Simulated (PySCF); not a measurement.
**NaSb⁺: basis, grid and Hamiltonian**

The method stays; parts of the set-up, such as the basis or the Hamiltonian, are changed.

Method: each script names its method and basis; program: PySCF 2.14.0.

2 further runs of the same task are left out: 2 for a known fault of the program.

## Step 1: The starting structure

NaSb⁺: 2 atoms, charge 1, spin multiplicity 2.

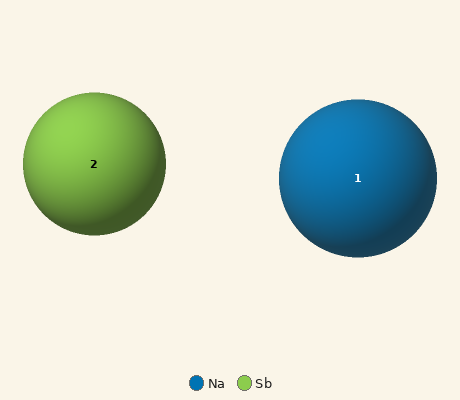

Start geometry, drawn with sodium blue, antimony green; atoms are numbered from 1 in the order of the file.

## Step 2: The base run

Input file input.py:

```python
from pyscf import gto, scf
from pyscf.geomopt.geometric_solver import optimize

mol = gto.M(
    atom='Na 0 0 0; Sb 0 0 2.888',
    basis='crenbl',
    ecp={'Na': 'crenbl', 'Sb': 'crenbl'},
    charge=1,
    spin=1,
    verbose=4,
)
mf = scf.UHF(mol)
mf.kernel()
mol_eq = optimize(mf, maxsteps=30)
print('optimised geometry (angstrom)')
print(mol_eq.tostring('raw'))
print('orbital energies (hartree):', [e[max(0, n-3):n+3].round(4) for e, n in zip(mf.mo_energy, mol.nelec)])
```

Started as:

```sh
$ OMP_NUM_THREADS=1 python input.py
```

Its log is not repeated here.

In short: at the starting geometry E(SCF) = -127.829098 Eh, 10 cycles, ⟨S²⟩ = 0.757, optimised bond 3.247 Å in 7 steps; the optimisation lowers the energy by 0.139 eV.

## Step 3: Density fitting weigend

Variant 1 changes density fitting: none → weigend.

input.py, as its differences from that of step 2:

```diff
@@ -12,2 +12,3 @@
 mf = scf.UHF(mol)
+mf = mf.density_fit(auxbasis='weigend')
 mf.kernel()
```

Started as:

```sh
$ OMP_NUM_THREADS=1 python input.py
```

What it wrote:

```text
PySCF version 2.14.0

[INPUT] verbose = 4
[INPUT] num. atoms = 2
[INPUT] num. electrons = 23
[INPUT] charge = 1
[INPUT] spin (= nelec alpha-beta = 2S) = 1
[INPUT] symmetry False subgroup None
[INPUT] Mole.unit = angstrom
[INPUT] Symbol           X                Y                Z      unit          X                Y                Z       unit  Magmom
[INPUT]  1 Na     0.000000000000   0.000000000000   0.000000000000 AA    0.000000000000   0.000000000000   0.000000000000 Bohr   0.0
[INPUT]  2 Sb     0.000000000000   0.000000000000   2.888000000000 AA    0.000000000000   0.000000000000   5.457529047744 Bohr   0.0

nuclear repulsion = 24.7364693470222
number of shells = 20
number of NR pGTOs = 50
number of NR cGTOs = 50
basis = crenbl
ecp = {'Na': 'crenbl', 'Sb': 'crenbl'}

******** <class 'pyscf.df.df_jk.DFUHF'> ********
method = DFUHF
initial guess = minao
damping factor = 0
level_shift factor = 0
DIIS = <class 'pyscf.scf.diis.CDIIS'>
diis_start_cycle = 1
diis_space = 8
diis_damp = 0
SCF conv_tol = 1e-09
SCF conv_tol_grad = None
SCF max_cycles = 50
direct_scf = False
number electrons alpha = 12  beta = 11
Set gradient conv threshold to 3.16228e-05
******** <class 'pyscf.df.df.DF'> ********
auxbasis = weigend
init E= -119.437576941508

[... the frontier-level lines of each cycle are left out ...]

cycle= 1 E= -126.533758328792  delta_E= -7.1  |g|= 1.04  |ddm|= 14.9
cycle= 2 E= -126.74790531001  delta_E= -0.214  |g|= 0.453  |ddm|= 6.85
cycle= 3 E= -126.788872886225  delta_E= -0.041  |g|= 0.0107  |ddm|= 1.43
cycle= 4 E= -126.788975012872  delta_E= -0.000102  |g|= 0.00293  |ddm|= 0.0452
cycle= 5 E= -126.788985488874  delta_E= -1.05e-05  |g|= 0.00069  |ddm|= 0.0154
cycle= 6 E= -126.788986179707  delta_E= -6.91e-07  |g|= 0.00027  |ddm|= 0.0054
cycle= 7 E= -126.788986380525  delta_E= -2.01e-07  |g|= 0.000115  |ddm|= 0.00424
cycle= 8 E= -126.788986426245  delta_E= -4.57e-08  |g|= 3.9e-05  |ddm|= 0.00195
cycle= 9 E= -126.78898643179  delta_E= -5.55e-09  |g|= 1.11e-05  |ddm|= 0.000419
cycle= 10 E= -126.788986432208  delta_E= -4.17e-10  |g|= 1.97e-06  |ddm|= 0.000116
Extra cycle  E= -126.788986432216  delta_E= -8.33e-12  |g|= 9.6e-07  |ddm|= 2.37e-05
converged SCF energy = -126.788986432216  <S^2> = 0.75700677  2S+1 = 2.0069945
Create scanner for <class 'pyscf.df.grad.uhf.Gradients'>
Create scanner for <class 'pyscf.df.df_jk.DFUHF'>
input.py

Current date and time:

#|     Arguments passed to driver run_optimizer():      |#
logIni                    <dir>
maxiter                   30
----------------------------------------------------------
Custom engine selected.
Bonds will be generated from interatomic distances less than 1.20 times sum of covalent radii
Creating artificial bond to isolated atom: 1-2
Creating artificial bond to isolated atom: 2-1
6 internal coordinates being used (instead of 6 Cartesians)
Internal coordinate system (atoms numbered from 1):
Distance 1-2
Translation-X 1-2
Translation-Y 1-2
Translation-Z 1-2
Rotation-A 1-2
Rotation-B 1-2
Rotation-C 1-2
> ===== Optimization Info: ====
> Job type: Energy minimization
> Maximum number of optimization cycles: 30
> Initial / maximum trust radius (Angstrom): 0.100 / 0.300
> Convergence Criteria:
> Will converge when all 5 criteria are reached:
>  |Delta-E| < 1.00e-06
>  RMS-Grad  < 3.00e-04
>  Max-Grad  < 4.50e-04
>  RMS-Disp  < 1.20e-03
>  Max-Disp  < 1.80e-03
> === End Optimization Info ===

Geometry optimization cycle 1
Cartesian coordinates (Angstrom)
 Atom        New coordinates             dX        dY        dZ
  Na   0.000000   0.000000   0.000000    0.000000  0.000000  0.000000
  Sb   0.000000   0.000000   2.888000    0.000000  0.000000  0.000000

WARN: Mole.unit (angstrom) is changed to Bohr

New geometry
   1 Na     0.000000000000   0.000000000000   0.000000000000 AA    0.000000000000   0.000000000000   0.000000000000 Bohr
   2 Sb     0.000000000000   0.000000000000   2.888000000000 AA    0.000000000000   0.000000000000   5.457529047744 Bohr

******** <class 'pyscf.scf.hf.DFUHF_Scanner'> ********
method = DFUHF_Scanner
initial guess = minao
damping factor = 0
level_shift factor = 0
DIIS = <class 'pyscf.scf.diis.CDIIS'>
diis_start_cycle = 1
diis_space = 8
diis_damp = 0
SCF conv_tol = 1e-09
SCF conv_tol_grad = None
SCF max_cycles = 50
direct_scf = False
number electrons alpha = 12  beta = 11
Set gradient conv threshold to 3.16228e-05
******** <class 'pyscf.df.df.DF'> ********
auxbasis = weigend
init E= -126.788986432216
cycle= 1 E= -126.788986432218  delta_E= -2.3e-12  |g|= 5.21e-07  |ddm|= 1.01e-05
Extra cycle  E= -126.788986432219  delta_E= -7.67e-13  |g|= 3.01e-07  |ddm|= 4.18e-06
converged SCF energy = -126.788986432219  <S^2> = 0.75700695  2S+1 = 2.0069947

******** <class 'pyscf.grad.rhf.Gradients_Scanner'> for <class 'pyscf.scf.hf.DFUHF_Scanner'> ********
unit = Eh/Bohr
--------------- DFUHF_Scanner gradients ---------------
         x                y                z
0 Na    -0.0000000000    -0.0000000000     0.0113250401
1 Sb    -0.0000000000    -0.0000000000    -0.0113250401
----------------------------------------------
cycle 1: E = -126.788986432  dE = -126.789  norm(grad) = 0.016016
Step    0 : Gradient = 1.133e-02/1.133e-02 (rms/max) Energy = -126.7889864322
Hessian Eigenvalues: 5.00000e-02 5.00000e-02 5.00000e-02 ... 5.00000e-02 5.00000e-02 1.00000e-01

Geometry optimization cycle 2
Cartesian coordinates (Angstrom)
 Atom        New coordinates             dX        dY        dZ
  Na   0.000000   0.000000  -0.029965    0.000000  0.000000 -0.029965
  Sb  -0.000000   0.000000   2.917965   -0.000000  0.000000  0.029965
New geometry
   1 Na     0.000000000000   0.000000000000  -0.029964765712 AA    0.000000000000   0.000000000000  -0.056625200583 Bohr
   2 Sb    -0.000000000000   0.000000000000   2.917964765712 AA   -0.000000000000   0.000000000000   5.514154248327 Bohr

******** <class 'pyscf.scf.hf.DFUHF_Scanner'> ********
method = DFUHF_Scanner
initial guess = minao
damping factor = 0
level_shift factor = 0
DIIS = <class 'pyscf.scf.diis.CDIIS'>
diis_start_cycle = 1
diis_space = 8
diis_damp = 0
SCF conv_tol = 1e-09
SCF conv_tol_grad = None
SCF max_cycles = 50
direct_scf = False
number electrons alpha = 12  beta = 11
Set gradient conv threshold to 3.16228e-05
******** <class 'pyscf.df.df.DF'> ********
auxbasis = weigend
init E= -126.787936321253
cycle= 1 E= -126.790024179217  delta_E= -0.00209  |g|= 0.00167  |ddm|= 0.0314
cycle= 2 E= -126.790025964771  delta_E= -1.79e-06  |g|= 0.000532  |ddm|= 0.00292
cycle= 3 E= -126.790026120698  delta_E= -1.56e-07  |g|= 0.000154  |ddm|= 0.00247
cycle= 4 E= -126.790026154807  delta_E= -3.41e-08  |g|= 3.62e-05  |ddm|= 0.00162
cycle= 5 E= -126.790026158443  delta_E= -3.64e-09  |g|= 1.44e-05  |ddm|= 0.000498
cycle= 6 E= -126.790026159084  delta_E= -6.41e-10  |g|= 5.95e-06  |ddm|= 0.000181
Extra cycle  E= -126.790026159175  delta_E= -9.11e-11  |g|= 3.65e-06  |ddm|= 5.03e-05
converged SCF energy = -126.790026159175  <S^2> = 0.75705736  2S+1 = 2.007045

******** <class 'pyscf.grad.rhf.Gradients_Scanner'> for <class 'pyscf.scf.hf.DFUHF_Scanner'> ********
unit = Eh/Bohr
--------------- DFUHF_Scanner gradients ---------------
         x                y                z
0 Na    -0.0000000000     0.0000000000     0.0071729009
1 Sb     0.0000000000    -0.0000000000    -0.0071729009
----------------------------------------------
cycle 2: E = -126.790026159  dE = -0.00103973  norm(grad) = 0.010144
Step    1 : Displace = 2.996e-02/2.996e-02 (rms/max) Trust = 1.000e-01 (=) Grad = 7.173e-03/7.173e-03 (rms/max) E (change) = -126.7900261592 (-1.040e-03) Quality = 1.621
Hessian Eigenvalues: 3.66634e-02 5.00000e-02 5.00000e-02 ... 5.00000e-02 5.00000e-02 5.00000e-02

Geometry optimization cycle 3
Cartesian coordinates (Angstrom)
 Atom        New coordinates             dX        dY        dZ
  Na   0.000000   0.000000  -0.081729    0.000000 -0.000000 -0.051765
  Sb  -0.000000   0.000000   2.969729   -0.000000  0.000000  0.051765
New geometry
   1 Na     0.000000000000   0.000000000000  -0.081729478672 AA    0.000000000000   0.000000000000  -0.154446330993 Bohr
   2 Sb    -0.000000000000   0.000000000000   2.969729478672 AA   -0.000000000000   0.000000000000   5.611975378737 Bohr

******** <class 'pyscf.scf.hf.DFUHF_Scanner'> ********
method = DFUHF_Scanner
initial guess = minao
damping factor = 0
level_shift factor = 0
DIIS = <class 'pyscf.scf.diis.CDIIS'>
diis_start_cycle = 1
diis_space = 8
diis_damp = 0
SCF conv_tol = 1e-09
SCF conv_tol_grad = None
SCF max_cycles = 50
direct_scf = False
number electrons alpha = 12  beta = 11
Set gradient conv threshold to 3.16228e-05
******** <class 'pyscf.df.df.DF'> ********
auxbasis = weigend
init E= -126.787142402704
cycle= 1 E= -126.790860820643  delta_E= -0.00372  |g|= 0.00257  |ddm|= 0.0464
cycle= 2 E= -126.790865473786  delta_E= -4.65e-06  |g|= 0.000825  |ddm|= 0.00604
cycle= 3 E= -126.790865852932  delta_E= -3.79e-07  |g|= 0.000238  |ddm|= 0.00415
cycle= 4 E= -126.790865934197  delta_E= -8.13e-08  |g|= 5.86e-05  |ddm|= 0.00238
cycle= 5 E= -126.790865943497  delta_E= -9.3e-09  |g|= 2.54e-05  |ddm|= 0.000768
cycle= 6 E= -126.790865945634  delta_E= -2.14e-09  |g|= 1.09e-05  |ddm|= 0.000315
cycle= 7 E= -126.790865946109  delta_E= -4.74e-10  |g|= 3.68e-06  |ddm|= 0.000164
Extra cycle  E= -126.790865946144  delta_E= -3.48e-11  |g|= 2.17e-06  |ddm|= 2.98e-05
converged SCF energy = -126.790865946144  <S^2> = 0.75715387  2S+1 = 2.0071411

******** <class 'pyscf.grad.rhf.Gradients_Scanner'> for <class 'pyscf.scf.hf.DFUHF_Scanner'> ********
unit = Eh/Bohr
--------------- DFUHF_Scanner gradients ---------------
         x                y                z
0 Na    -0.0000000000     0.0000000000     0.0017499657
1 Sb     0.0000000000    -0.0000000000    -0.0017499657
----------------------------------------------
cycle 3: E = -126.790865946  dE = -0.000839787  norm(grad) = 0.00247483
Step    2 : Displace = 5.176e-02/5.176e-02 (rms/max) Trust = 1.414e-01 (+) Grad = 1.750e-03/1.750e-03 (rms/max) E (change) = -126.7908659461 (-8.398e-04) Quality = 1.197
Hessian Eigenvalues: 2.77186e-02 5.00000e-02 5.00000e-02 ... 5.00000e-02 5.00000e-02 5.00000e-02

Geometry optimization cycle 4
Cartesian coordinates (Angstrom)
 Atom        New coordinates             dX        dY        dZ
  Na   0.000000  -0.000000  -0.098434    0.000000 -0.000000 -0.016704
  Sb  -0.000000   0.000000   2.986434   -0.000000  0.000000  0.016704
New geometry
   1 Na     0.000000000000  -0.000000000000  -0.098433803766 AA    0.000000000000  -0.000000000000  -0.186012930517 Bohr
   2 Sb    -0.000000000000   0.000000000000   2.986433803766 AA   -0.000000000000   0.000000000000   5.643541978262 Bohr

******** <class 'pyscf.scf.hf.DFUHF_Scanner'> ********
method = DFUHF_Scanner
initial guess = minao
damping factor = 0
level_shift factor = 0
DIIS = <class 'pyscf.scf.diis.CDIIS'>
diis_start_cycle = 1
diis_space = 8
diis_damp = 0
SCF conv_tol = 1e-09
SCF conv_tol_grad = None
SCF max_cycles = 50
direct_scf = False
number electrons alpha = 12  beta = 11
Set gradient conv threshold to 3.16228e-05
******** <class 'pyscf.df.df.DF'> ********
auxbasis = weigend
init E= -126.789472731269
cycle= 1 E= -126.790932482812  delta_E= -0.00146  |g|= 0.00075  |ddm|= 0.0131
cycle= 2 E= -126.790932923433  delta_E= -4.41e-07  |g|= 0.000236  |ddm|= 0.00271
cycle= 3 E= -126.790932956417  delta_E= -3.3e-08  |g|= 6.98e-05  |ddm|= 0.00131
cycle= 4 E= -126.790932962922  delta_E= -6.5e-09  |g|= 1.78e-05  |ddm|= 0.000614
cycle= 5 E= -126.790932963739  delta_E= -8.17e-10  |g|= 8.07e-06  |ddm|= 0.000222
Extra cycle  E= -126.790932963911  delta_E= -1.72e-10  |g|= 4.79e-06  |ddm|= 6.19e-05
converged SCF energy = -126.790932963911  <S^2> = 0.75718485  2S+1 = 2.007172

******** <class 'pyscf.grad.rhf.Gradients_Scanner'> for <class 'pyscf.scf.hf.DFUHF_Scanner'> ********
unit = Eh/Bohr
--------------- DFUHF_Scanner gradients ---------------
         x                y                z
0 Na    -0.0000000000     0.0000000000     0.0004022661
1 Sb     0.0000000000    -0.0000000000    -0.0004022661
----------------------------------------------
cycle 4: E = -126.790932964  dE = -6.70178e-05  norm(grad) = 0.00056889
Step    3 : Displace = 1.670e-02/1.670e-02 (rms/max) Trust = 2.000e-01 (+) Grad = 4.023e-04/4.023e-04 (rms/max) E (change) = -126.7909329639 (-6.702e-05) Quality = 1.213
Hessian Eigenvalues: 2.13469e-02 5.00000e-02 5.00000e-02 ... 5.00000e-02 5.00000e-02 5.00000e-02

Geometry optimization cycle 5
Cartesian coordinates (Angstrom)
 Atom        New coordinates             dX        dY        dZ
  Na   0.000000  -0.000000  -0.103420    0.000000 -0.000000 -0.004986
  Sb  -0.000000   0.000000   2.991420   -0.000000  0.000000  0.004986
New geometry
   1 Na     0.000000000000  -0.000000000000  -0.103419769007 AA    0.000000000000  -0.000000000000  -0.195435039289 Bohr
   2 Sb    -0.000000000000   0.000000000000   2.991419769008 AA   -0.000000000000   0.000000000000   5.652964087034 Bohr

******** <class 'pyscf.scf.hf.DFUHF_Scanner'> ********
method = DFUHF_Scanner
initial guess = minao
damping factor = 0
level_shift factor = 0
DIIS = <class 'pyscf.scf.diis.CDIIS'>
diis_start_cycle = 1
diis_space = 8
diis_damp = 0
SCF conv_tol = 1e-09
SCF conv_tol_grad = None
SCF max_cycles = 50
direct_scf = False
number electrons alpha = 12  beta = 11
Set gradient conv threshold to 3.16228e-05
******** <class 'pyscf.df.df.DF'> ********
auxbasis = weigend
init E= -126.790481352267
cycle= 1 E= -126.790937003505  delta_E= -0.000456  |g|= 0.000218  |ddm|= 0.00377
cycle= 2 E= -126.79093704204  delta_E= -3.85e-08  |g|= 6.84e-05  |ddm|= 0.000879
cycle= 3 E= -126.790937044931  delta_E= -2.89e-09  |g|= 2.06e-05  |ddm|= 0.00039
cycle= 4 E= -126.790937045517  delta_E= -5.86e-10  |g|= 5.67e-06  |ddm|= 0.000173
Extra cycle  E= -126.790937045594  delta_E= -7.68e-11  |g|= 3.04e-06  |ddm|= 5.67e-05
converged SCF energy = -126.790937045594  <S^2> = 0.75719547  2S+1 = 2.0071826

******** <class 'pyscf.grad.rhf.Gradients_Scanner'> for <class 'pyscf.scf.hf.DFUHF_Scanner'> ********
unit = Eh/Bohr
--------------- DFUHF_Scanner gradients ---------------
         x                y                z
0 Na    -0.0000000000     0.0000000000     0.0000331901
1 Sb     0.0000000000    -0.0000000000    -0.0000331901
----------------------------------------------
cycle 5: E = -126.790937046  dE = -4.08168e-06  norm(grad) = 4.69379e-05
Step    4 : Displace = 4.986e-03/4.986e-03 (rms/max) Trust = 2.828e-01 (+) Grad = 3.319e-05/3.319e-05 (rms/max) E (change) = -126.7909370456 (-4.082e-06) Quality = 1.077
Hessian Eigenvalues: 1.95856e-02 5.00000e-02 5.00000e-02 ... 5.00000e-02 5.00000e-02 5.00000e-02

Geometry optimization cycle 6
Cartesian coordinates (Angstrom)
 Atom        New coordinates             dX        dY        dZ
  Na   0.000000  -0.000000  -0.103868    0.000000 -0.000000 -0.000448
  Sb  -0.000000   0.000000   2.991868   -0.000000  0.000000  0.000448
New geometry
   1 Na     0.000000000000  -0.000000000000  -0.103868144915 AA    0.000000000000  -0.000000000000  -0.196282346956 Bohr
   2 Sb    -0.000000000000   0.000000000000   2.991868144916 AA   -0.000000000000   0.000000000000   5.653811394702 Bohr

******** <class 'pyscf.scf.hf.DFUHF_Scanner'> ********
method = DFUHF_Scanner
initial guess = minao
damping factor = 0
level_shift factor = 0
DIIS = <class 'pyscf.scf.diis.CDIIS'>
diis_start_cycle = 1
diis_space = 8
diis_damp = 0
SCF conv_tol = 1e-09
SCF conv_tol_grad = None
SCF max_cycles = 50
direct_scf = False
number electrons alpha = 12  beta = 11
Set gradient conv threshold to 3.16228e-05
******** <class 'pyscf.df.df.DF'> ********
auxbasis = weigend
init E= -126.790895512906
cycle= 1 E= -126.790937074111  delta_E= -4.16e-05  |g|= 1.97e-05  |ddm|= 0.000331
cycle= 2 E= -126.790937074452  delta_E= -3.41e-10  |g|= 6.34e-06  |ddm|= 7.63e-05
Extra cycle  E= -126.790937074486  delta_E= -3.36e-11  |g|= 2.28e-06  |ddm|= 4.1e-05
converged SCF energy = -126.790937074486  <S^2> = 0.75719709  2S+1 = 2.0071842

******** <class 'pyscf.grad.rhf.Gradients_Scanner'> for <class 'pyscf.scf.hf.DFUHF_Scanner'> ********
unit = Eh/Bohr
--------------- DFUHF_Scanner gradients ---------------
         x                y                z
0 Na    -0.0000000000     0.0000000000     0.0000007189
1 Sb     0.0000000000    -0.0000000000    -0.0000007189
----------------------------------------------
cycle 6: E = -126.790937074  dE = -2.8892e-08  norm(grad) = 1.01672e-06
Step    5 : Displace = 4.484e-04/4.484e-04 (rms/max) Trust = 3.000e-01 (+) Grad = 7.189e-07/7.189e-07 (rms/max) E (change) = -126.7909370745 (-2.889e-08) Quality = 1.027
Hessian Eigenvalues: 1.95856e-02 5.00000e-02 5.00000e-02 ... 5.00000e-02 5.00000e-02 5.00000e-02
Converged! =D

    #| If this code has benefited your research, please support us by citing: |#
    #| Wang, L.-P.; Song, C.C. (2016) "Geometry optimization made simple with |#
    #| translation and rotation coordinates", J. Chem, Phys. 144, 214108.     |#
    #|                                     |#
optimised geometry (angstrom)
Na          0.00000000       -0.00000000       -0.10386814
Sb         -0.00000000        0.00000000        2.99186814
orbital energies (hartree): [array([-0.8268, -0.5128, -0.4827, -0.2237, -0.1385, -0.0045]), array([-1.6669, -0.744 , -0.4624, -0.2063, -0.1607, -0.1372])]
```

Run time: 3.9 s. Hardware: 1 thread of Arm Neoverse V1, shared host; peak memory 0.14 GiB.

The density fitting (weigend) was meant as a poor choice, so the numbers below may not describe NaSb⁺ as the base run means it. This run: at the starting geometry E(SCF) = -126.788986 Eh, 10 cycles, ⟨S²⟩ = 0.757, optimised bond 3.096 Å in 6 steps; the optimisation lowers the energy by 0.053 eV.

The weigend set is made for the Coulomb term alone, and here it fits exchange too. Fitting should move the energy by under a millihartree an atom: this set doesn't cover the cores, and the row isn't comparable.

Step by step:

| step | energy from step 1 (hartree) |
| --- | --- |
| 1 | 0.000000 |
| 2 | -0.001040 |
| 3 | -0.001880 |
| 4 | -0.001947 |
| 5 | -0.001951 |
| 6 | -0.001951 |

The bond:

| bond | before (Å) | after (Å) | change (Å) |
| --- | --- | --- | --- |
| Na1–Sb2 | 2.888 | 3.096 | +0.208 |

[end of part 1 of 4]
